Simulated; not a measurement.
# Band structure of 2H-ZrCl₂ 4 layers, 2H (AA')

2H-ZrCl₂ 4 layers, 2H (AA'); a = 3.375 Å in the plane. These bands were computed with PBE (a plane-wave cutoff of 420 eV and 18 × 18 × 1 k-points). Zero is the top of the valence band.

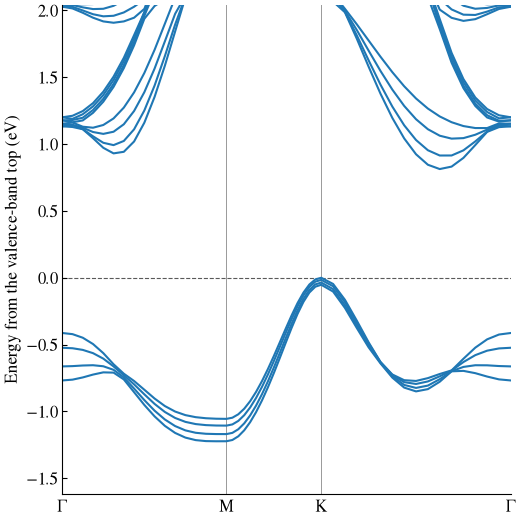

## Questions

1. Where on the path is the highest filled state?
2. Where does the lowest empty state lie?
3. Is the gap on this path direct, and how large is it?

## Answers

1. At K.
2. Between Γ and K (about 37 % of the way from Γ).
3. Indirect, 0.81 eV; the smallest vertical gap is 1.50 eV.

Gaps from PBE tend to fall short of measured ones, often by a third or more.

Measured cost: 44 s on 4 threads of Arm Neoverse V2, shared host (SCF, bands and DOS, PBE-D3(BJ), ZrCl2, 12 atoms, k-mesh 18×18×1, cutoff 420 eV).
